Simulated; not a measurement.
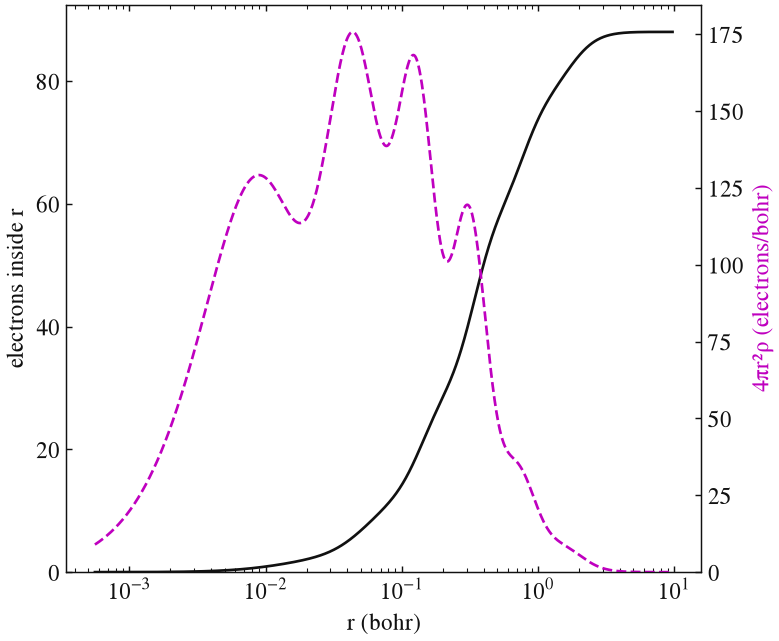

System: the thorium ion Th²⁺, configuration [Rn] 5f1 6d1 (high spin). Level of theory: scalar-relativistic Kohn-Sham, exchange-only PBE, spin-polarised, spherical densities, point nucleus. Computed with the in-house radial solver.

The plot shows the number of electrons inside radius r (solid) and the radial density 4πr²ρ (dashed).

**Describe it and give its main numbers.**

The count levels off at 88 electrons. Half of them lie within 0.339 bohr, 90 % within 1.38 bohr and 99 % within 2.98 bohr. The radial density has minima at 0.0178, 0.0771 and 0.217 bohr, where the count stands at 1.8, 10.9 and 30.1; these part the shells that the density resolves.

Time and hardware: the run behind this took 0.49 s on one thread (processor not recorded).
